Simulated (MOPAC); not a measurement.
Run report: C₃H₆FSi (charge +1), geometry relaxation (part 1 of 2)

The run: geometry relaxation of C₃H₆FSi, charge +1. Method and program: MNDOD, closed shell (MOPAC 23.2.5).

The geometry comes from this level: GFN2-xTB.

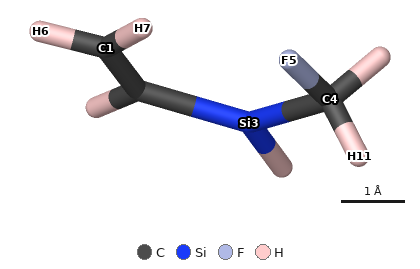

*The starting structure (stick view, seen at an oblique angle; atoms are numbered from 1 in the order of the input).*

## Input (calc.py)
```python
from ase.calculators.mopac import MOPAC
from ase.optimize import BFGS
from ase.io import read

molecule = read("mol.xyz")
pm = MOPAC(label="job", method="MNDOD", task="1SCF GRADIENTS C.I.=(4,3) PECI MECI THREADS=1 AUX(PRECISION=6)", charge=1)
molecule.calc = pm
opt = BFGS(molecule, trajectory="opt.traj")
done = opt.run(fmax=0.05, steps=80)
print("converged:", done)
e = molecule.get_potential_energy()
print("E =", round(e, 6), "eV")
print("forces (eV/A):")
for sym, f in zip(molecule.get_chemical_symbols(), molecule.get_forces()):
    print(f"{sym:2s} {f[0]:10.5f} {f[1]:10.5f} {f[2]:10.5f}")
print("dipole (e A):", molecule.get_dipole_moment().round(4))
print("heat of formation (kcal/mol): %.4f" % (pm.get_final_heat_of_formation() / 0.0433641153))
print("final positions (A):")
for atom in molecule:
    print(f"{atom.symbol:2s} {atom.x:11.6f} {atom.y:11.6f} {atom.z:11.6f}")
```

## File mol.xyz
```
11

C     -1.786000    -0.569910     0.542180
C     -0.580130    -0.838930     1.062520
Si     1.036010    -0.211070     0.392560
C      1.108460     0.945240    -1.131810
F     -0.175290     1.209730    -1.539650
H     -2.680400    -0.974330     0.992150
H     -1.935950     0.047620    -0.329850
H     -0.522640    -1.472480     1.947010
H      2.327190    -0.548350     0.971880
H      1.628560     0.497660    -1.990700
H      1.580180     1.914830    -0.916300
```

Command:
```bash
export ASE_MOPAC_COMMAND="mopac PREFIX.mop > /dev/null 2>&1"
python calc.py
```

## What the program printed
```
Step          Energy          fmax
BFGS:    0         6.828540        3.282220
BFGS:    1         6.658588        1.499472
BFGS:    2         6.609320        0.751517
BFGS:    3         6.582793        0.492480
BFGS:    4         6.541557        0.532306
BFGS:    5         6.531765        0.275507
BFGS:    6         6.523426        0.296071
BFGS:    7         6.516585        0.290240
BFGS:    8         6.507967        0.354518
BFGS:    9         6.500774        0.268151
BFGS:   10         6.495262        0.298243
BFGS:   11         6.489091        0.274055
BFGS:   12         6.481812        0.316663
BFGS:   13         6.475932        0.256604
BFGS:   14         6.471959        0.174885
BFGS:   15         6.467926        0.208300
BFGS:   16         6.464042        0.193432
BFGS:   17         6.461513        0.186144
BFGS:   18         6.460121        0.097386
BFGS:   19         6.459645        0.065608
BFGS:   20         6.459197        0.091062
BFGS:   21         6.458924        0.051357
BFGS:   22         6.458784        0.036895
converged: True
E = 6.458784 eV
forces (eV/A):
C    -0.00436   -0.00305    0.00116
C     0.00144    0.01908   -0.02012
Si   -0.00547    0.00959   -0.01726
C    -0.00237    0.00613   -0.01151
F    -0.02887   -0.01559    0.01687
H    -0.00461   -0.00151   -0.00278
H    -0.01436   -0.00337    0.01073
H    -0.00029    0.00288   -0.00483
H     0.02454   -0.00626    0.01457
H     0.01765   -0.00026    0.00776
H     0.01672   -0.00762    0.00542
dipole (e A): [ 0.2169 -0.411   0.5219]
heat of formation (kcal/mol): 148.9431
final positions (A):
C    -1.853276   -0.622244    0.602481
C    -0.562297   -0.804190    1.015113
Si    0.924148   -0.168128    0.329461
C     1.153004    0.973021   -1.159052
F    -0.055614    1.326201   -1.669962
H    -2.694969   -1.080006    1.130466
H    -2.153719   -0.025172   -0.263584
H    -0.400743   -1.442072    1.911397
H     2.131261   -0.514502    0.913955
H     1.777643    0.460327   -1.952321
H     1.734553    1.896775   -0.857965
```

## Trajectory as extended XYZ (Å, eV, eV/Å), 23 frames, from step=0 to step=22
```
11
Properties=species:S:1:pos:R:3:forces:R:3 step=0 energy=6.82854
C    -1.7860   -0.5699    0.5422   -0.5121   0.1027  -0.1972
C    -0.5801   -0.8389    1.0625    3.1529   0.6996  -0.5854
Si    1.0360   -0.2111    0.3926   -0.8639  -0.6570   0.8003
C     1.1085    0.9452   -1.1318   -1.7841  -0.2474   0.2528
F    -0.1753    1.2097   -1.5396    0.2725  -0.1641   0.2556
H    -2.6804   -0.9743    0.9921   -0.6267  -0.1429   0.1193
H    -1.9360    0.0476   -0.3298   -0.4532   0.2528  -0.4245
H    -0.5226   -1.4725    1.9470    0.2908  -0.3198   0.4672
H     2.3272   -0.5484    0.9719   -1.2800   0.2702  -0.4900
H     1.6286    0.4977   -1.9907    0.9311  -0.6135  -0.6432
H     1.5802    1.9148   -0.9163    0.8727   0.8193   0.4450
11
Properties=species:S:1:pos:R:3:forces:R:3 step=1 energy=6.65859
C    -1.7933   -0.5684    0.5394    1.4015  -0.2204   0.4854
C    -0.5351   -0.8289    1.0542   -0.0868   0.3244  -0.4642
Si    1.0237   -0.2205    0.4040   -0.1843  -0.1292   0.1691
C     1.0830    0.9417   -1.1282    0.7194  -0.1616   0.2456
F    -0.1714    1.2074   -1.5360   -1.0707   0.1679  -0.2468
H    -2.6894   -0.9764    0.9939   -0.2839  -0.0856   0.0828
H    -1.9424    0.0512   -0.3359   -0.4279   0.1387  -0.2633
H    -0.5185   -1.4770    1.9537    0.3419   0.0749  -0.0754
H     2.3089   -0.5445    0.9649   -1.0380   0.2044  -0.3772
H     1.6419    0.4889   -1.9999    0.3178  -0.2016   0.1881
H     1.5926    1.9265   -0.9099    0.3109  -0.1120   0.2558
11
Properties=species:S:1:pos:R:3:forces:R:3 step=2 energy=6.60932
C    -1.7747   -0.5713    0.5457   -0.1173   0.0975  -0.1453
C    -0.5223   -0.8210    1.0446   -0.0647  -0.3145   0.4239
Si    1.0171   -0.2253    0.4101    0.0767   0.2995  -0.3742
C     1.0857    0.9382   -1.1234   -0.1515   0.1308  -0.1799
F    -0.1861    1.2092   -1.5385    0.2943  -0.0974   0.1634
H    -2.6964   -0.9783    0.9956    0.3946   0.1272  -0.1269
H    -1.9508    0.0544   -0.3417   -0.2551  -0.2152   0.2488
H    -0.5121   -1.4774    1.9546    0.3725   0.2874  -0.3661
H     2.2877   -0.5402    0.9571   -0.7111   0.1097  -0.2171
H     1.6507    0.4832   -1.9999    0.0755  -0.0546   0.4068
H     1.6012    1.9285   -0.9041    0.0862  -0.3705   0.1665
11
Properties=species:S:1:pos:R:3:forces:R:3 step=3 energy=6.58279
C    -1.7710   -0.5707    0.5455   -0.1408   0.0361  -0.0672
C    -0.5197   -0.8231    1.0478   -0.0939  -0.0613   0.0735
Si    1.0163   -0.2225    0.4066   -0.1484   0.2814  -0.3759
C     1.0845    0.9390   -1.1245   -0.0498   0.0607  -0.0788
F    -0.1863    1.2083   -1.5370    0.2078  -0.0454   0.0883
H    -2.6929   -0.9771    0.9944    0.3749   0.1043  -0.0971
H    -1.9567    0.0524   -0.3399   -0.1969  -0.1748   0.2022
H    -0.5052   -1.4735    1.9499    0.3564   0.0907  -0.0954
H     2.2719   -0.5375    0.9519   -0.4508   0.0599  -0.1240
H     1.6543    0.4808   -1.9943    0.0658  -0.0541   0.3297
H     1.6048    1.9239   -0.9002    0.0757  -0.2975   0.1449
11
Properties=species:S:1:pos:R:3:forces:R:3 step=4 energy=6.54156
C    -1.7633   -0.5704    0.5462   -0.1292   0.0067  -0.0345
C    -0.5137   -0.8227    1.0479   -0.1287   0.1769  -0.2517
Si    1.0053   -0.2111    0.3913   -0.4363   0.1633  -0.2576
C     1.0827    0.9402   -1.1260    0.1256  -0.0633   0.0993
F    -0.1860    1.2067   -1.5334    0.0108   0.1028  -0.1231
H    -2.6781   -0.9727    0.9902    0.0685  -0.0751   0.1141
H    -1.9750    0.0450   -0.3332   -0.0771  -0.0339   0.0275
H    -0.4804   -1.4666    1.9424    0.2953  -0.1122   0.1793
H     2.2271   -0.5302    0.9377    0.1348  -0.0494   0.0824
H     1.6653    0.4731   -1.9757    0.0647  -0.0654   0.0763
H     1.6160    1.9087   -0.8873    0.0717  -0.0504   0.0878
11
Properties=species:S:1:pos:R:3:forces:R:3 step=5 energy=6.53177
C    -1.7629   -0.5698    0.5454   -0.1229  -0.0448   0.0374
C    -0.5135   -0.8209    1.0455   -0.1446   0.1191  -0.1736
Si    0.9959   -0.2052    0.3828   -0.2590   0.0434  -0.0832
C     1.0837    0.9398   -1.1252    0.0546  -0.0170   0.0364
F    -0.1855    1.2077   -1.5341    0.0594   0.1281  -0.1556
H    -2.6730   -0.9728    0.9909   -0.0487  -0.1290   0.1734
H    -1.9819    0.0423   -0.3308   -0.0690   0.0437  -0.0775
H    -0.4681   -1.4655    1.9419    0.2456  -0.0612   0.1042
H     2.2148   -0.5286    0.9344    0.1430  -0.0392   0.0707
H     1.6698    0.4696   -1.9688    0.0680  -0.0662  -0.0001
H     1.6207    1.9033   -0.8819    0.0736   0.0232   0.0679
11
Properties=species:S:1:pos:R:3:forces:R:3 step=6 energy=6.52343
C    -1.7652   -0.5703    0.5455   -0.1723  -0.0285   0.0117
C    -0.5162   -0.8182    1.0417   -0.0960  -0.0196   0.0190
Si    0.9840   -0.1994    0.3743    0.0336  -0.0592   0.0818
C     1.0845    0.9397   -1.1246    0.1011   0.0518  -0.0527
F    -0.1829    1.2112   -1.5377    0.0432   0.1549  -0.1917
H    -2.6696   -0.9756    0.9953   -0.1492  -0.1587   0.2005
H    -1.9899    0.0409   -0.3305   -0.0666   0.0418  -0.0737
H    -0.4521   -1.4645    1.9419    0.1623   0.0370  -0.0387
H     2.2054   -0.5277    0.9323    0.0485  -0.0099   0.0229
H     1.6754    0.4651   -1.9626    0.0448  -0.0522  -0.0252
H     1.6266    1.8988   -0.8756    0.0506   0.0425   0.0461
11
Properties=species:S:1:pos:R:3:forces:R:3 step=7 energy=6.51659
C    -1.7713   -0.5710    0.5453   -0.1177  -0.0645   0.0723
C    -0.5205   -0.8166    1.0393   -0.0794  -0.0555   0.0674
Si    0.9752   -0.1956    0.3687    0.1904  -0.1172   0.1851
C     1.0877    0.9407   -1.1253   -0.0694   0.0743  -0.1317
F    -0.1798    1.2170   -1.5445    0.2062   0.1249  -0.1505
H    -2.6696   -0.9809    1.0026   -0.1766  -0.1425   0.1730
H    -1.9975    0.0402   -0.3311   -0.0741   0.0206  -0.0439
H    -0.4360   -1.4631    1.9413    0.0630   0.0928  -0.1250
H     2.1993   -0.5272    0.9313   -0.0377   0.0125  -0.0203
H     1.6805    0.4606   -1.9578    0.0401  -0.0250  -0.0534
H     1.6320    1.8959   -0.8697    0.0553   0.0796   0.0270
11
Properties=species:S:1:pos:R:3:forces:R:3 step=8 energy=6.50797
C    -1.7814   -0.5735    0.5470   -0.2079  -0.0589   0.0592
C    -0.5286   -0.8144    1.0356    0.1051  -0.1035   0.1489
Si    0.9660   -0.1928    0.3646    0.2633  -0.1279   0.2000
C     1.0902    0.9430   -1.1284   -0.0025   0.0666  -0.0534
F    -0.1708    1.2275   -1.5566    0.1603   0.1339  -0.1668
H    -2.6731   -0.9908    1.0160   -0.1198  -0.0744   0.0825
H    -2.0086    0.0396   -0.3327   -0.0695  -0.0784   0.0956
H    -0.4139   -1.4602    1.9390   -0.0887   0.1488  -0.2160
H     2.1922   -0.5268    0.9303   -0.1062   0.0306  -0.0487
H     1.6879    0.4544   -1.9531    0.0357   0.0168  -0.0717
H     1.6402    1.8940   -0.8617    0.0302   0.0465  -0.0298
11
Properties=species:S:1:pos:R:3:forces:R:3 step=9 energy=6.50077
C    -1.7949   -0.5769    0.5497    0.1499  -0.0913   0.1522
C    -0.5342   -0.8133    1.0336   -0.0895  -0.0379   0.0263
Si    0.9617   -0.1929    0.3649    0.2176   0.0073   0.0152
C     1.0944    0.9457   -1.1308   -0.0103   0.0629  -0.0656
F    -0.1614    1.2397   -1.5714    0.2345   0.0700  -0.0766
H    -2.6789   -1.0012    1.0294   -0.1088  -0.0300   0.0207
H    -2.0185    0.0378   -0.3323   -0.1054  -0.1361   0.1731
H    -0.3976   -1.4561    1.9345   -0.1917   0.1005  -0.1583
H     2.1879   -0.5265    0.9298   -0.0997   0.0166  -0.0289
H     1.6943    0.4498   -1.9514    0.0020   0.0496  -0.0116
H     1.6472    1.8940   -0.8561    0.0014  -0.0115  -0.0464
11
Properties=species:S:1:pos:R:3:forces:R:3 step=10 energy=6.49526
C    -1.8018   -0.5809    0.5542    0.0083  -0.0785   0.1150
C    -0.5403   -0.8127    1.0319    0.1349   0.0233  -0.0300
Si    0.9618   -0.1925    0.3646    0.0265   0.0527  -0.0639
C     1.0975    0.9486   -1.1335    0.0883  -0.0144  -0.0033
F    -0.1507    1.2496   -1.5831    0.0968   0.0674  -0.0770
H    -2.6849   -1.0090    1.0393   -0.0116   0.0262  -0.0450
H    -2.0270    0.0342   -0.3290   -0.1081  -0.1688   0.2208
H    -0.3895   -1.4521    1.9295   -0.2329   0.0297  -0.0650
H     2.1844   -0.5263    0.9295   -0.0492  -0.0011  -0.0013
H     1.6986    0.4474   -1.9505    0.0183   0.0629  -0.0011
H     1.6519    1.8937   -0.8530    0.0285   0.0005  -0.0490
11
Properties=species:S:1:pos:R:3:forces:R:3 step=11 energy=6.48909
C    -1.8090   -0.5867    0.5613    0.0357  -0.0541   0.0786
C    -0.5426   -0.8114    1.0295    0.1237   0.0949  -0.1258
Si    0.9624   -0.1913    0.3636   -0.1454   0.1025  -0.1590
C     1.1027    0.9511   -1.1363    0.0705  -0.0126   0.0417
F    -0.1385    1.2611   -1.5967    0.0386   0.0343  -0.0343
H    -2.6913   -1.0164    1.0484    0.0436   0.0339  -0.0476
H    -2.0380    0.0272   -0.3213   -0.1123  -0.1511   0.1992
H    -0.3864   -1.4475    1.9231   -0.2113  -0.0750   0.0813
H     2.1795   -0.5261    0.9290    0.0302  -0.0195   0.0358
H     1.7036    0.4463   -1.9497    0.0661   0.0423  -0.0218
H     1.6575    1.8938   -0.8509    0.0607   0.0045  -0.0480
11
Properties=species:S:1:pos:R:3:forces:R:3 step=12 energy=6.48181
C    -1.8171   -0.5952    0.5719   -0.0196  -0.0224   0.0193
C    -0.5440   -0.8084    1.0245    0.1109   0.0938  -0.1170
Si    0.9602   -0.1876    0.3587   -0.2523   0.0959  -0.1656
C     1.1100    0.9549   -1.1395    0.0555  -0.0338   0.0324
F    -0.1210    1.2769   -1.6153   -0.0421   0.0101  -0.0037
H    -2.6988   -1.0260    1.0602    0.1129   0.0203  -0.0179
H    -2.0559    0.0151   -0.3076   -0.1090  -0.0825   0.1086
H    -0.3844   -1.4424    1.9158   -0.1619  -0.1419   0.1774
H     2.1714   -0.5257    0.9283    0.0832  -0.0221   0.0460
H     1.7125    0.4449   -1.9486    0.1089   0.0442  -0.0318
H     1.6670    1.8935   -0.8484    0.1134   0.0385  -0.0478
```

Cost: the MOPAC run behind this (11 atoms in its input) needed 1.8 s on one thread of Intel Xeon Platinum 8375C (Ice Lake). The host was shared, so the time is rough.
